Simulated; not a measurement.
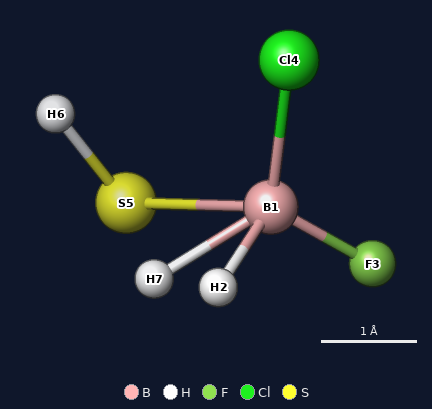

Figure 1. The input geometry (ball-and-stick view, seen at a tilt; atoms are numbered from 1 in the order of the input). Bond lengths as drawn: B–Cl 1.80 Å, B–F 1.35 Å, B–H 1.33 to 1.44 Å, B–S 2.07 Å and H–S 1.36 Å.

Run report: BH3SClF, molecular dynamics (part 1 of 3)

System: BH3SClF.
Method: RKS PBE/6-31G*.

It belongs to a series of runs on one base structure; here: dynamics from the highest image of the converged band. Figures and captions count atoms from 1; the log counts them from 0 in places.

The input:
```yaml
crystal:
  periodic: [false, false, false]
  atoms:
    - { symbol: B, position_ang: [-0.004485, -0.294293, 0.032236] }
    - { symbol: H, position_ang: [-0.278157, 0.067716, 1.283527] }
    - { symbol: F, position_ang: [1.222151, 0.168252, -0.293876] }
    - { symbol: Cl, position_ang: [-1.451188, 0.197794, -0.928153] }
    - { symbol: S, position_ang: [0.138162, -2.333769, 0.331642] }
    - { symbol: H, position_ang: [-1.197596, -2.572414, 0.249177] }
    - { symbol: H, position_ang: [-0.134888, -0.985087, 1.293048] }
basis:
  gaussian: { orbitals: "6-31G*" }
hamiltonian:
  xc: pbe
md:
  timestep: 0.5
  n_steps: 200
  ensemble: nve
  temperature: 100.0
  initial_velocities: maxwell_boltzmann
  seed: 11865
```

Machine: 1 thread of Arm Neoverse V2, 24 GiB of memory available, shared host.

Run as:
```bash
dft run input.yaml --threads 1 --pin off --max-ram 2048MiB --backend cpu --events-out ev --progress --plain --runs-dir out
```

The program's output:
```
Engine: dft, aarch64-unknown-linux-gnu
Functional definition: PBE
  parameter kappa = 0.804
  parameter beta = 0.06672455060314922
  exchange = pbe_x(kappa = kappa, mu = beta*pi^2/3)
  correlation = pbe_c(beta = beta)
846 factors; their error is unknown
mean field evaluation 1: about -26785.2619 eV, gradient 2.7e1 eV
mean field evaluation 2: about -26782.8446 eV, gradient 4.9e1 eV
mean field evaluation 4: about -26786.5652 eV, gradient 1.0e0 eV
mean field evaluation 8: about -26786.5652 eV, gradient 4.7e-2 eV
mean field evaluation 16: about -26786.5174 eV, gradient 7.8e-5 eV
mean field -26786.51735902 eV, -984.3863563904 hartree, gradient 7.8e-5 eV, S^2 0.000000; 0 other end points of the search recorded, 0 dependent functions left out
the calculation of the forces begins
reference -26786.51738557 eV, -984.3863573661 hartree; 25, 25 occupied and 49, 49 virtual orbitals, 846 factors
md step     0: t =     0.00 fs  T =   100.0 K  F+E_penalty+E_count = -26786.51735902 eV  E_kin = 0.064630 eV  conserved = -26786.45272902 eV  (25 SCF iters)
these checks for a lower state are left out or cut short: starts, cluster_reference, orbital_swaps, neighbouring_geometries, increment
846 factors; their error is unknown
mean field -26786.51656835 eV, -984.3863273337 hartree, gradient 1.0e-5 eV, S^2 0.000000; 0 other end points of the search recorded, 0 dependent functions left out
the calculation of the forces begins
reference -26786.51659491 eV, -984.3863283100 hartree; 25, 25 occupied and 49, 49 virtual orbitals, 846 factors
md step     1: t =     0.50 fs  T =    98.8 K  F+E_penalty+E_count = -26786.51656835 eV  E_kin = 0.063844 eV  conserved = -26786.45272410 eV  (30 SCF iters)
[... from here on the SCF iterations and repeated set-up lines of each step are left out, up to the last step ...]
md step     2: t =     1.00 fs  T =    95.2 K  F+E_penalty+E_count = -26786.51426489 eV  E_kin = 0.061552 eV  conserved = -26786.45271252 eV  (30 SCF iters)
md step     3: t =     1.50 fs  T =    89.6 K  F+E_penalty+E_count = -26786.51062728 eV  E_kin = 0.057932 eV  conserved = -26786.45269545 eV  (30 SCF iters)
md step     4: t =     2.00 fs  T =    82.4 K  F+E_penalty+E_count = -26786.50592251 eV  E_kin = 0.053248 eV  conserved = -26786.45267432 eV  (30 SCF iters)
md step     5: t =     2.50 fs  T =    74.0 K  F+E_penalty+E_count = -26786.50048307 eV  E_kin = 0.047832 eV  conserved = -26786.45265071 eV  (31 SCF iters)
md step     6: t =     3.00 fs  T =    65.1 K  F+E_penalty+E_count = -26786.49468131 eV  E_kin = 0.042055 eV  conserved = -26786.45262642 eV  (31 SCF iters)
md step     7: t =     3.50 fs  T =    56.2 K  F+E_penalty+E_count = -26786.48890227 eV  E_kin = 0.036299 eV  conserved = -26786.45260293 eV  (30 SCF iters)
md step     8: t =     4.00 fs  T =    47.9 K  F+E_penalty+E_count = -26786.48351854 eV  E_kin = 0.030937 eV  conserved = -26786.45258177 eV  (31 SCF iters)
md step     9: t =     4.50 fs  T =    40.7 K  F+E_penalty+E_count = -26786.47886666 eV  E_kin = 0.026303 eV  conserved = -26786.45256410 eV  (31 SCF iters)
md step    10: t =     5.00 fs  T =    35.1 K  F+E_penalty+E_count = -26786.47522753 eV  E_kin = 0.022677 eV  conserved = -26786.45255094 eV  (31 SCF iters)
md step    11: t =     5.50 fs  T =    31.4 K  F+E_penalty+E_count = -26786.47281053 eV  E_kin = 0.020268 eV  conserved = -26786.45254301 eV  (31 SCF iters)
md step    12: t =     6.00 fs  T =    29.7 K  F+E_penalty+E_count = -26786.47174214 eV  E_kin = 0.019201 eV  conserved = -26786.45254072 eV  (31 SCF iters)
md step    13: t =     6.50 fs  T =    30.2 K  F+E_penalty+E_count = -26786.47205945 eV  E_kin = 0.019515 eV  conserved = -26786.45254421 eV  (31 SCF iters)
md step    14: t =     7.00 fs  T =    32.7 K  F+E_penalty+E_count = -26786.47370855 eV  E_kin = 0.021155 eV  conserved = -26786.45255325 eV  (31 SCF iters)
md step    15: t =     7.50 fs  T =    37.1 K  F+E_penalty+E_count = -26786.47654860 eV  E_kin = 0.023981 eV  conserved = -26786.45256723 eV  (31 SCF iters)
md step    16: t =     8.00 fs  T =    43.0 K  F+E_penalty+E_count = -26786.48036167 eV  E_kin = 0.027776 eV  conserved = -26786.45258518 eV  (27 SCF iters)
md step    17: t =     8.50 fs  T =    49.9 K  F+E_penalty+E_count = -26786.48486894 eV  E_kin = 0.032263 eV  conserved = -26786.45260593 eV  (30 SCF iters)
md step    18: t =     9.00 fs  T =    57.4 K  F+E_penalty+E_count = -26786.48975250 eV  E_kin = 0.037125 eV  conserved = -26786.45262769 eV  (30 SCF iters)
md step    19: t =     9.50 fs  T =    65.0 K  F+E_penalty+E_count = -26786.49468331 eV  E_kin = 0.042035 eV  conserved = -26786.45264825 eV  (31 SCF iters)
md step    20: t =    10.00 fs  T =    72.2 K  F+E_penalty+E_count = -26786.49935393 eV  E_kin = 0.046688 eV  conserved = -26786.45266546 eV  (30 SCF iters)
md step    21: t =    10.50 fs  T =    78.7 K  F+E_penalty+E_count = -26786.50351242 eV  E_kin = 0.050835 eV  conserved = -26786.45267723 eV  (30 SCF iters)
md step    22: t =    11.00 fs  T =    84.0 K  F+E_penalty+E_count = -26786.50699446 eV  E_kin = 0.054313 eV  conserved = -26786.45268186 eV  (31 SCF iters)
md step    23: t =    11.50 fs  T =    88.3 K  F+E_penalty+E_count = -26786.50974860 eV  E_kin = 0.057070 eV  conserved = -26786.45267844 eV  (30 SCF iters)
md step    24: t =    12.00 fs  T =    91.6 K  F+E_penalty+E_count = -26786.51184904 eV  E_kin = 0.059182 eV  conserved = -26786.45266707 eV  (29 SCF iters)
md step    25: t =    12.50 fs  T =    94.1 K  F+E_penalty+E_count = -26786.51349145 eV  E_kin = 0.060843 eV  conserved = -26786.45264895 eV  (29 SCF iters)
md step    26: t =    13.00 fs  T =    96.5 K  F+E_penalty+E_count = -26786.51497101 eV  E_kin = 0.062344 eV  conserved = -26786.45262694 eV  (29 SCF iters)
md step    27: t =    13.50 fs  T =    99.1 K  F+E_penalty+E_count = -26786.51664206 eV  E_kin = 0.064038 eV  conserved = -26786.45260391 eV  (29 SCF iters)
md step    28: t =    14.00 fs  T =   102.6 K  F+E_penalty+E_count = -26786.51887046 eV  E_kin = 0.066287 eV  conserved = -26786.45258306 eV  (29 SCF iters)
md step    29: t =    14.50 fs  T =   107.4 K  F+E_penalty+E_count = -26786.52198516 eV  E_kin = 0.069418 eV  conserved = -26786.45256687 eV  (30 SCF iters)
md step    30: t =    15.00 fs  T =   114.0 K  F+E_penalty+E_count = -26786.52624114 eV  E_kin = 0.073685 eV  conserved = -26786.45255640 eV  (29 SCF iters)
md step    31: t =    15.50 fs  T =   122.6 K  F+E_penalty+E_count = -26786.53180234 eV  E_kin = 0.079251 eV  conserved = -26786.45255138 eV  (29 SCF iters)
md step    32: t =    16.00 fs  T =   133.4 K  F+E_penalty+E_count = -26786.53874679 eV  E_kin = 0.086197 eV  conserved = -26786.45255007 eV  (30 SCF iters)
md step    33: t =    16.50 fs  T =   146.3 K  F+E_penalty+E_count = -26786.54709294 eV  E_kin = 0.094543 eV  conserved = -26786.45255031 eV  (30 SCF iters)
md step    34: t =    17.00 fs  T =   161.4 K  F+E_penalty+E_count = -26786.55683808 eV  E_kin = 0.104289 eV  conserved = -26786.45254915 eV  (29 SCF iters)
md step    35: t =    17.50 fs  T =   178.6 K  F+E_penalty+E_count = -26786.56800237 eV  E_kin = 0.115458 eV  conserved = -26786.45254408 eV  (28 SCF iters)
md step    36: t =    18.00 fs  T =   198.3 K  F+E_penalty+E_count = -26786.58066648 eV  E_kin = 0.128133 eV  conserved = -26786.45253388 eV  (30 SCF iters)
md step    37: t =    18.50 fs  T =   220.4 K  F+E_penalty+E_count = -26786.59499310 eV  E_kin = 0.142475 eV  conserved = -26786.45251830 eV  (30 SCF iters)
md step    38: t =    19.00 fs  T =   245.6 K  F+E_penalty+E_count = -26786.61122786 eV  E_kin = 0.158729 eV  conserved = -26786.45249934 eV  (31 SCF iters)
md step    39: t =    19.50 fs  T =   274.2 K  F+E_penalty+E_count = -26786.62967143 eV  E_kin = 0.177191 eV  conserved = -26786.45248037 eV  (30 SCF iters)
md step    40: t =    20.00 fs  T =   306.6 K  F+E_penalty+E_count = -26786.65062455 eV  E_kin = 0.198158 eV  conserved = -26786.45246694 eV  (30 SCF iters)
md step    41: t =    20.50 fs  T =   343.2 K  F+E_penalty+E_count = -26786.67430575 eV  E_kin = 0.221840 eV  conserved = -26786.45246600 eV  (29 SCF iters)
md step    42: t =    21.00 fs  T =   384.1 K  F+E_penalty+E_count = -26786.70075291 eV  E_kin = 0.248269 eV  conserved = -26786.45248396 eV  (29 SCF iters)
md step    43: t =    21.50 fs  T =   428.9 K  F+E_penalty+E_count = -26786.72973466 eV  E_kin = 0.277210 eV  conserved = -26786.45252471 eV  (29 SCF iters)
md step    44: t =    22.00 fs  T =   476.8 K  F+E_penalty+E_count = -26786.76071340 eV  E_kin = 0.308130 eV  conserved = -26786.45258383 eV  (29 SCF iters)
md step    45: t =    22.50 fs  T =   526.5 K  F+E_penalty+E_count = -26786.79293084 eV  E_kin = 0.340286 eV  conserved = -26786.45264492 eV  (30 SCF iters)
md step    46: t =    23.00 fs  T =   577.1 K  F+E_penalty+E_count = -26786.82567408 eV  E_kin = 0.372996 eV  conserved = -26786.45267818 eV  (30 SCF iters)
md step    47: t =    23.50 fs  T =   628.3 K  F+E_penalty+E_count = -26786.85871407 eV  E_kin = 0.406060 eV  conserved = -26786.45265361 eV  (30 SCF iters)
md step    48: t =    24.00 fs  T =   681.0 K  F+E_penalty+E_count = -26786.89272342 eV  E_kin = 0.440159 eV  conserved = -26786.45256393 eV  (30 SCF iters)
md step    49: t =    24.50 fs  T =   737.8 K  F+E_penalty+E_count = -26786.92930880 eV  E_kin = 0.476859 eV  conserved = -26786.45244999 eV  (29 SCF iters)
md step    50: t =    25.00 fs  T =   801.4 K  F+E_penalty+E_count = -26786.97033516 eV  E_kin = 0.517944 eV  conserved = -26786.45239125 eV  (30 SCF iters)
md step    51: t =    25.50 fs  T =   873.1 K  F+E_penalty+E_count = -26787.01672917 eV  E_kin = 0.564280 eV  conserved = -26786.45244924 eV  (30 SCF iters)
md step    52: t =    26.00 fs  T =   951.6 K  F+E_penalty+E_count = -26787.06759653 eV  E_kin = 0.614988 eV  conserved = -26786.45260832 eV  (29 SCF iters)
md step    53: t =    26.50 fs  T =  1033.1 K  F+E_penalty+E_count = -26787.12048466 eV  E_kin = 0.667703 eV  conserved = -26786.45278173 eV  (29 SCF iters)
md step    54: t =    27.00 fs  T =  1113.8 K  F+E_penalty+E_count = -26787.17270394 eV  E_kin = 0.719828 eV  conserved = -26786.45287625 eV  (26 SCF iters)
md step    55: t =    27.50 fs  T =  1191.2 K  F+E_penalty+E_count = -26787.22273754 eV  E_kin = 0.769879 eV  conserved = -26786.45285808 eV  (29 SCF iters)
md step    56: t =    28.00 fs  T =  1265.7 K  F+E_penalty+E_count = -26787.27079745 eV  E_kin = 0.818037 eV  conserved = -26786.45276048 eV  (29 SCF iters)
md step    57: t =    28.50 fs  T =  1339.5 K  F+E_penalty+E_count = -26787.31835932 eV  E_kin = 0.865709 eV  conserved = -26786.45265081 eV  (29 SCF iters)
md step    58: t =    29.00 fs  T =  1415.0 K  F+E_penalty+E_count = -26787.36712690 eV  E_kin = 0.914531 eV  conserved = -26786.45259592 eV  (29 SCF iters)
md step    59: t =    29.50 fs  T =  1493.7 K  F+E_penalty+E_count = -26787.41798846 eV  E_kin = 0.965352 eV  conserved = -26786.45263623 eV  (28 SCF iters)
md step    60: t =    30.00 fs  T =  1574.5 K  F+E_penalty+E_count = -26787.47037824 eV  E_kin = 1.017606 eV  conserved = -26786.45277264 eV  (28 SCF iters)
md step    61: t =    30.50 fs  T =  1654.5 K  F+E_penalty+E_count = -26787.52227330 eV  E_kin = 1.069314 eV  conserved = -26786.45295917 eV  (28 SCF iters)
md step    62: t =    31.00 fs  T =  1729.6 K  F+E_penalty+E_count = -26787.57092663 eV  E_kin = 1.117816 eV  conserved = -26786.45311109 eV  (28 SCF iters)
md step    63: t =    31.50 fs  T =  1796.5 K  F+E_penalty+E_count = -26787.61419334 eV  E_kin = 1.161056 eV  conserved = -26786.45313746 eV  (28 SCF iters)
md step    64: t =    32.00 fs  T =  1855.0 K  F+E_penalty+E_count = -26787.65187460 eV  E_kin = 1.198865 eV  conserved = -26786.45300970 eV  (28 SCF iters)
md step    65: t =    32.50 fs  T =  1908.2 K  F+E_penalty+E_count = -26787.68605791 eV  E_kin = 1.233241 eV  conserved = -26786.45281659 eV  (28 SCF iters)
md step    66: t =    33.00 fs  T =  1960.4 K  F+E_penalty+E_count = -26787.71972136 eV  E_kin = 1.267000 eV  conserved = -26786.45272138 eV  (28 SCF iters)
md step    67: t =    33.50 fs  T =  2013.8 K  F+E_penalty+E_count = -26787.75430652 eV  E_kin = 1.301487 eV  conserved = -26786.45281990 eV  (30 SCF iters)
md step    68: t =    34.00 fs  T =  2066.1 K  F+E_penalty+E_count = -26787.78833509 eV  E_kin = 1.335294 eV  conserved = -26786.45304070 eV  (30 SCF iters)
md step    69: t =    34.50 fs  T =  2112.4 K  F+E_penalty+E_count = -26787.81845589 eV  E_kin = 1.365239 eV  conserved = -26786.45321711 eV  (29 SCF iters)
md step    70: t =    35.00 fs  T =  2148.7 K  F+E_penalty+E_count = -26787.84192108 eV  E_kin = 1.388684 eV  conserved = -26786.45323686 eV  (30 SCF iters)
md step    71: t =    35.50 fs  T =  2174.3 K  F+E_penalty+E_count = -26787.85832707 eV  E_kin = 1.405218 eV  conserved = -26786.45310864 eV  (31 SCF iters)
md step    72: t =    36.00 fs  T =  2191.9 K  F+E_penalty+E_count = -26787.86956228 eV  E_kin = 1.416641 eV  conserved = -26786.45292129 eV  (27 SCF iters)
md step    73: t =    36.50 fs  T =  2206.0 K  F+E_penalty+E_count = -26787.87848096 eV  E_kin = 1.425707 eV  conserved = -26786.45277360 eV  (30 SCF iters)
md step    74: t =    37.00 fs  T =  2219.8 K  F+E_penalty+E_count = -26787.88735572 eV  E_kin = 1.434626 eV  conserved = -26786.45272987 eV  (30 SCF iters)
md step    75: t =    37.50 fs  T =  2234.3 K  F+E_penalty+E_count = -26787.89684579 eV  E_kin = 1.444043 eV  conserved = -26786.45280321 eV  (30 SCF iters)
md step    76: t =    38.00 fs  T =  2247.9 K  F+E_penalty+E_count = -26787.90578339 eV  E_kin = 1.452830 eV  conserved = -26786.45295351 eV  (28 SCF iters)
md step    77: t =    38.50 fs  T =  2257.0 K  F+E_penalty+E_count = -26787.91181973 eV  E_kin = 1.458723 eV  conserved = -26786.45309624 eV  (28 SCF iters)
md step    78: t =    39.00 fs  T =  2258.5 K  F+E_penalty+E_count = -26787.91277322 eV  E_kin = 1.459642 eV  conserved = -26786.45313093 eV  (29 SCF iters)
md step    79: t =    39.50 fs  T =  2251.5 K  F+E_penalty+E_count = -26787.90817128 eV  E_kin = 1.455168 eV  conserved = -26786.45300332 eV  (29 SCF iters)
md step    80: t =    40.00 fs  T =  2239.3 K  F+E_penalty+E_count = -26787.90000682 eV  E_kin = 1.447234 eV  conserved = -26786.45277328 eV  (29 SCF iters)
md step    81: t =    40.50 fs  T =  2226.8 K  F+E_penalty+E_count = -26787.89175886 eV  E_kin = 1.439155 eV  conserved = -26786.45260393 eV  (29 SCF iters)
md step    82: t =    41.00 fs  T =  2217.7 K  F+E_penalty+E_count = -26787.88594600 eV  E_kin = 1.433316 eV  conserved = -26786.45263019 eV  (29 SCF iters)
md step    83: t =    41.50 fs  T =  2211.6 K  F+E_penalty+E_count = -26787.88215580 eV  E_kin = 1.429331 eV  conserved = -26786.45282499 eV  (30 SCF iters)
md step    84: t =    42.00 fs  T =  2203.9 K  F+E_penalty+E_count = -26787.87743838 eV  E_kin = 1.424411 eV  conserved = -26786.45302711 eV  (30 SCF iters)
md step    85: t =    42.50 fs  T =  2190.3 K  F+E_penalty+E_count = -26787.86867692 eV  E_kin = 1.415583 eV  conserved = -26786.45309383 eV  (29 SCF iters)
md step    86: t =    43.00 fs  T =  2168.9 K  F+E_penalty+E_count = -26787.85475496 eV  E_kin = 1.401752 eV  conserved = -26786.45300264 eV  (28 SCF iters)
md step    87: t =    43.50 fs  T =  2141.7 K  F+E_penalty+E_count = -26787.83698591 eV  E_kin = 1.384157 eV  conserved = -26786.45282888 eV  (28 SCF iters)
md step    88: t =    44.00 fs  T =  2112.5 K  F+E_penalty+E_count = -26787.81801171 eV  E_kin = 1.365337 eV  conserved = -26786.45267423 eV  (29 SCF iters)
md step    89: t =    44.50 fs  T =  2085.1 K  F+E_penalty+E_count = -26787.80022499 eV  E_kin = 1.347612 eV  conserved = -26786.45261266 eV  (30 SCF iters)
md step    90: t =    45.00 fs  T =  2060.8 K  F+E_penalty+E_count = -26787.78458062 eV  E_kin = 1.331912 eV  conserved = -26786.45266894 eV  (31 SCF iters)
```

The PBE/6-31G* dynamics run behind this (7 atoms in its input) took 6 min (wall time) on one thread of Arm Neoverse V2. The machine was shared, so the time is rough. The program was a development build.
